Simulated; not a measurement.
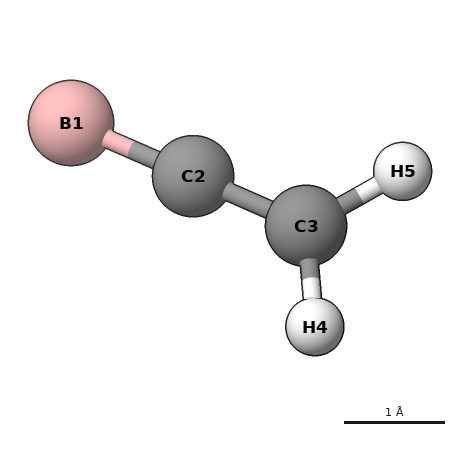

Orthographic view with a scale bar. State: charge −1, singlet. The geometry was computed by an optimisation with PBE-D4/def2-SVPD. No frequency run is at hand to confirm it as a minimum.

Reconstruct the coordinates (Å) as seen: x to the right, y up, z towards the viewer, origin at the mean of the atomic positions.

```xyz
5
C2H2B
B   -1.88   0.82  -0.79
C   -0.65   0.29  -0.27
C    0.49  -0.21   0.21
H    0.58  -1.23   0.66
H    1.46   0.34   0.20
```

Time and hardware: the run behind this (5 atoms in its input) took 8 s (wall time) on 2 threads of Arm Neoverse V2. The host was shared, and the program was a development build.
